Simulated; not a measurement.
# Single-point calculation of Mo₃Pb

The run: single-point calculation of Mo₃Pb (4 atoms in the cell). Method and program: DFT PBE, scalar-relativistic, plane waves, PAW, no spin polarisation.

The structure was made by swapping elements on the sites of another compound; it need not be a known phase. It belongs to a series of runs on one base structure; here: Cu3Au (L1_2) type (Pm-3m, No. 221). Figures and captions count atoms from 1; the log counts them from 0 in places.

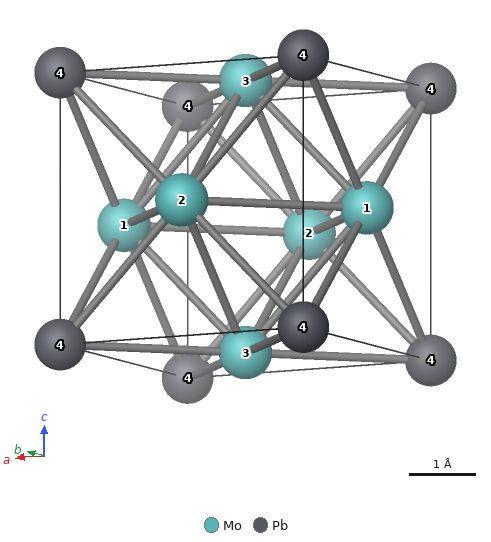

Fig. 1: The structure (ball-and-stick view of the cell of the calculation, seen at an oblique angle; atoms are numbered from 1 in the order of the input). Near neighbours in the crystal (not all of them lie inside the picture): Mo has 8 Mo at 2.96 Å and 4 Pb at 2.96 Å; Pb has 12 Mo at 2.96 Å.

## The input
```yaml
crystal:
  lattice:
    - [4.185601229, 0.0, 0.0]
    - [0.0, 4.185601229, 0.0]
    - [0.0, 0.0, 4.185601229]
  atoms:
    - { symbol: Mo, position: [0.0, 0.5, 0.5] }
    - { symbol: Mo, position: [0.5, 0.0, 0.5] }
    - { symbol: Mo, position: [0.5, 0.5, 0.0] }
    - { symbol: Pb, position: [0.0, 0.0, 0.0] }
basis:
  ecutwfc: 420
kpoints:
  mp_grid: { grid: [4, 4, 4] }
hamiltonian:
  xc: pbe
scf:
  occupations: { method: gaussian, width: 0.1 }
  lower_state_search: "off"
output:
  forces: true
  stress: true
  eigenvalues: true
```

Command:
```bash
dft run input.yaml --threads 1 --pin off --max-ram 2560MiB --backend cpu --events-out ev --progress --plain --runs-dir out
```

## What the program printed
```
Engine: dft, x86_64-unknown-linux-gnu
Pseudopotentials: kind: paw
Pseudopotential: Mo, paw, valence charge 14, recommended cutoff 420 eV (normal), Mo.paw
Pseudopotential: Pb, paw, valence charge 14, recommended cutoff 420 eV (normal), Pb.paw
Functional definition: PBE
  parameter kappa = 0.804
  parameter beta = 0.06672455060314922
  exchange = pbe_x(kappa = kappa, mu = beta*pi^2/3)
  correlation = pbe_c(beta = beta)
Crystal: 4 atoms, lattice volume = 73.329 Å³
Basis set: ecut = 420 eV, 1365 PW (Γ), exchange–correlation on 60×60×60 points (8 copies of the dense FFT grid, shifted against one another)
Bands: 34, of which v1, the nominal top of the filled ones, is band 28 counted from 1 (27 counted from 0)
Symmetry: 48 space group operations
Space group: Pm-3m (ITA 221), of the structure as read, at distance tolerance 4.2e-5 Å
k-points: 10 of 64
Non-local potential: Mo, projectors of the file, l = 0: 3, l = 1: 2, l = 2: 2, l = 3: 1
Non-local potential: Pb, projectors of the file, l = 0: 2, l = 1: 2, l = 2: 2, l = 3: 2
PAW form: soft (Blöchl's): semilocal exchange-correlation on the pseudo side does not see the compensation charge
PAW one-centre angular grid: Mo, 590 points (default); XC on 64 Gauss nodes
PAW one-centre angular grid: Pb, 590 points (default); XC on 64 Gauss nodes
Initial density: superposition of atomic densities (neutral atoms: chi_scale 0, normalization atom), corrected by the library's trained network
Initial wavefunctions: pseudopotential atomic-orbital guess
Functional: x = pbe(κ = 0.804, μ = 0.2195149727645171), c = pbe(β = 0.06672455060314922)
SCF iter   1: F=—  HF=-26771.858122 eV  |F-HF|=—  |Δ(HF+E_count)|=         —  Δρ=4.49e-3  dr2=1.09e-2  ethr=1.77e-3  ⟨swp⟩=5.8  Hψ=1286  notcnv=0
preconditioner: auto → Resta (q_TF=auto, 2.608 Å⁻¹)  ε∞=9.1  [insulator: Δε(μ)=0.132 eV  Ē_g=8.636 eV  σ=0.100 eV  W_gap=0.64  n_scr=26 (ndim 8)  ℏωp=24.5 eV  f_vac=0.000  D(μ)=1.85/eV (n_scr^D=18)  ε∞_Penn≈9.1]
SCF iter   2: F=—  HF=-26771.857309 eV  |F-HF|=—  |Δ(HF+E_count)|=   8.13e-4  Δρ=2.36e-3  dr2=2.98e-3  ethr=1.95e-5  ⟨swp⟩=2.0  Hψ=535  notcnv=0
SCF iter   3: F=—  HF=-26771.856988 eV  |F-HF|=—  |Δ(HF+E_count)|=   3.21e-4  Δρ=3.43e-4  dr2=5.53e-5  ethr=5.33e-6  ⟨swp⟩=2.0  Hψ=420  notcnv=0
SCF iter   4: F=—  HF=-26771.856998 eV  |F-HF|=—  |Δ(HF+E_count)|=   1.02e-5  Δρ=6.30e-5  dr2=2.02e-6  ethr=9.88e-8  ⟨swp⟩=2.2  Hψ=563  notcnv=0
SCF iter   5: F=—  HF=-26771.856999 eV  |F-HF|=—  |Δ(HF+E_count)|=   3.66e-7  Δρ=1.61e-5  dr2=1.46e-7  ethr=3.61e-9  ⟨swp⟩=2.2  Hψ=513  notcnv=0
SCF iter   6: F=-26771.856999 eV  HF=-26771.856999 eV  |F-HF|=1.07e-9  |Δ(HF+E_count)|=   9.51e-9  Δρ=2.70e-6  dr2=3.47e-9  ethr=1.79e-10  ⟨swp⟩=5.9  Hψ=1288  notcnv=0
SCF 1 converged in 6 iterations: F = -26771.856999 eV  dr2 = 3.47e-9
  greatest PAW one-centre occupation: 0.998 electrons in one spin orbital (limit 2), on the Mo atom at site 2 (counted from 0), in its partial waves of l = 0
```

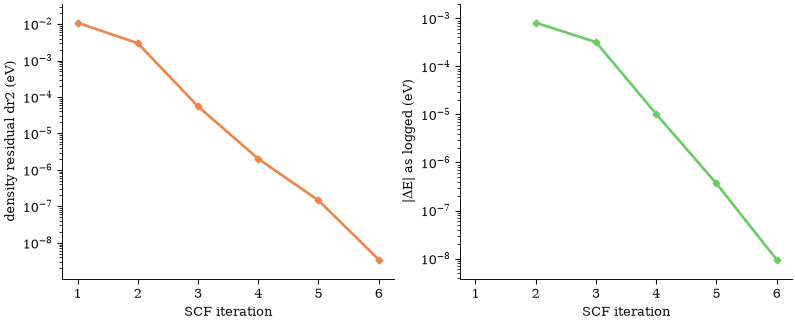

Fig. 2: Convergence of the self-consistent field: density residual dr2 and size of the energy change against the SCF iteration. The residual falls at every step.

```
SCF converged after 6 iterations
Free energy (F): -26771.856999 eV
Harris-Foulkes:  -26771.856999 eV  (|F-HF|=1.07e-9)
Internal energy: -26771.846149 eV  (E = F + TS)
E sigma→0 (E₀):  -26771.851574 eV
Entropy (-TS):   -0.010850 eV (-2.712 meV/atom)
Fermi energy:    18.395432 eV
--- Per-component energies (eV) ---
  E_band       = -218.758793
  E_kinetic    = 1610.970104
  E_local      = -3376.862168  (includes V_loc(G=0)·N_el)
  E_nonlocal   = 781.563099
  E_hartree    = 1179.447376
  E_xc         = -766.519109
  E_vxc        = -813.900396  (∫ρ·V_xc dr)
  E_paw        = -20017.345342  (= ΣΔE_a)
  E_vpaw       = -779.424702  (= ΣTr[D̂ρ^β])
  E_aug_tail   = 0.000203  (compensation charges beyond the density's cutoff)
  E_ewald      = -6183.100312
  E_smearing   = -0.010850  (= −TS)
  E_closure    = -0.000000  (closes the sum)
  Σ components = -26771.856999   (vs F -26771.856999, Δ=0.00e0)
--- Forces (eV/Å), atoms counted from 1 ---
  atom   1  Mo     0.00000000    -0.00000000    -0.00000000
  atom   2  Mo     0.00000000    -0.00000000     0.00000000
  atom   3  Mo     0.00000000     0.00000000    -0.00000000
  atom   4  Pb    -0.00000000     0.00000000    -0.00000000
  max |Σ_I F_I| component: 1.03e-28 eV/Å
--- Stress (GPa, compression-positive) ---
       -8.972990      -0.000000       0.000000
       -0.000000      -8.972990       0.000000
        0.000000       0.000000      -8.972990
  P = ⅓ Tr σ = -8.9730 GPa (-89.730 kbar)
--- Band table (eV; the first three rows and the last of 10) ---
  k-point 0: bands = ["-42.9336", "-42.8047", "-42.8047", "-17.2225", "-17.2225", "-17.2225", "-16.9156", "-16.9156", "-16.9156", "-16.6324", "-16.6324", "-16.6324", "1.0807", "1.0807", "1.0988", "1.0988", "1.0988", "7.1000", "13.3306", "14.9612", "14.9612", "15.0870", "15.0870", "15.0870", "17.8269", "17.8269", "17.8269", "18.5074", "18.5074", "18.5074", "20.0396", "20.0396", "20.9152", "21.3440"]
  k-point 1: bands = ["-42.9171", "-42.8211", "-42.8046", "-17.1778", "-17.1778", "-17.1536", "-16.9331", "-16.9331", "-16.9221", "-16.7184", "-16.6635", "-16.6635", "1.1005", "1.1019", "1.1218", "1.1218", "1.1232", "7.6116", "13.4781", "14.1419", "15.0313", "15.0313", "15.2239", "15.5284", "16.9688", "16.9688", "17.1073", "18.1516", "19.3467", "19.3467", "19.3592", "19.8174", "20.2574", "21.5597"]
  k-point 2: bands = ["-42.8905", "-42.8477", "-42.8044", "-17.1151", "-17.1151", "-17.0332", "-16.9676", "-16.9676", "-16.9286", "-16.8558", "-16.6956", "-16.6956", "1.1050", "1.1202", "1.1451", "1.1451", "1.1659", "8.3550", "12.1747", "14.6902", "14.8294", "14.8294", "15.3911", "16.4755", "17.2075", "17.2075", "17.2215", "17.7822", "18.3674", "18.4732", "18.4732", "18.6604", "20.1313", "21.0621"]
  k-point 9: bands = ["-42.8469", "-42.8469", "-42.8469", "-17.3343", "-17.2245", "-17.2245", "-17.2245", "-16.7217", "-16.7217", "-16.7217", "-16.6047", "-16.6047", "1.0803", "1.0803", "1.0803", "1.1984", "1.1984", "8.4236", "14.6593", "14.6593", "14.6593", "15.7451", "15.7451", "15.7451", "16.9062", "16.9062", "16.9062", "18.4836", "18.4836", "18.4836", "18.9684", "19.0871", "19.0871", "19.9907"]
```

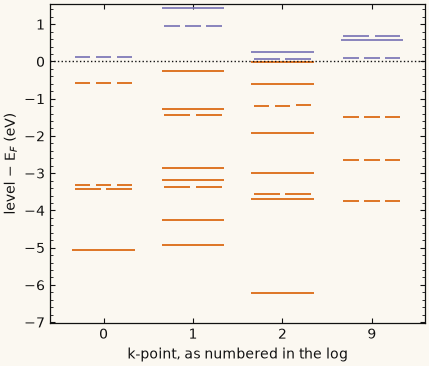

Fig. 3: Kohn–Sham levels near the Fermi level (dotted) at the few k-points that the log prints; levels within 0.02 eV of each other stand side by side. The system is metallic on the full mesh.

## Results in brief

- outcome: converged
- space group (tolerance 0.01 Å): Pm-3m (221)
- electrons treated: 56
- free energy: −26771.8570 eV
- Fermi energy: 18.395 eV
- gap on the k-point mesh: none (metallic)
- pressure: −8.97 GPa
- largest force (length of the vector): under 0.001 eV/Å
- hardware: 1 thread of Intel Xeon (Granite Rapids), 128 GiB of memory available, shared host
- wall time: 0.8 s
- peak memory: 0.35 GiB

Spin–orbit coupling is left out, which matters for Pb. The cell is under a tension of 9.0 GPa at this level, so it is not at its equilibrium volume.
